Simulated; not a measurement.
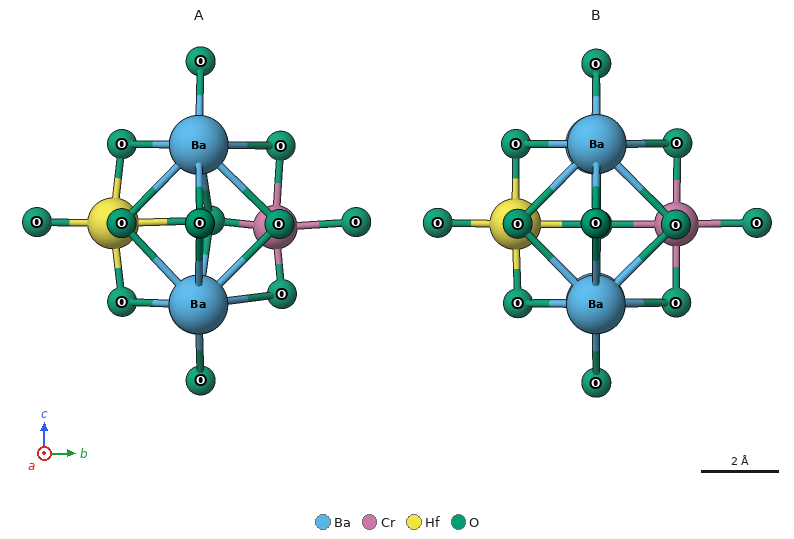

Two geometries of a defect cell of composition Ba₈CrHf₇O₂₄ (cell charge +1), drawn at one scale. One is the start of a relaxation, the other its converged end. A ball-and-stick model of the atoms within 4.2 Å of the atom that moves most (axes of the cell of the calculation (origin shifted)), seen along the a axis.

Theory: DFT, PBEsol, PAW, plane waves. (plane-wave cutoff 420 eV; k-point mesh 1 × 1 × 1; mesh shifted by (0.25, 0.25, 0.25); collinear spin; atoms relaxed in a fixed cell; force threshold 0.03 eV/Å; at most 80 steps)

Q: Which one is relaxed?

A: Structure A is the relaxed one. An O atom moves most: 0.28 Å roughly along [1 3 1]. By element the largest moves are O 0.28 Å, Cr 0.15 Å, Hf 0.14 Å, Ba 0.09 Å. The cell doesn't change. Some distances before and after: Hf–O 2.140 → 2.531 Å, Cr–O 2.059 → 1.713 Å, Cr–O 2.042 → 1.751 Å, Cr–O 2.083 → 1.811 Å. Among the angles between lasting bonds that change: Ba–O–Cr 89.9° → 103.0°, O–Cr–O 89.7° → 101.4°, O–Cr–O 179.1° → 168.2°. After 14 geometry steps the energy has fallen by 1.590 eV per cell of the calculation. Largest force component: 2.6 eV/Å at the start, 0.013 eV/Å at the end. Cost: 18 s on 1 × NVIDIA GB200 with 8 threads of Arm Neoverse-V2, peak memory 1.8 GiB.

Limits of the set-up: the periodic images lie only 8.3 Å apart, so the values are limited by the cell's size; the cell is charged, on a uniform background, and energies carry no finite-size correction.
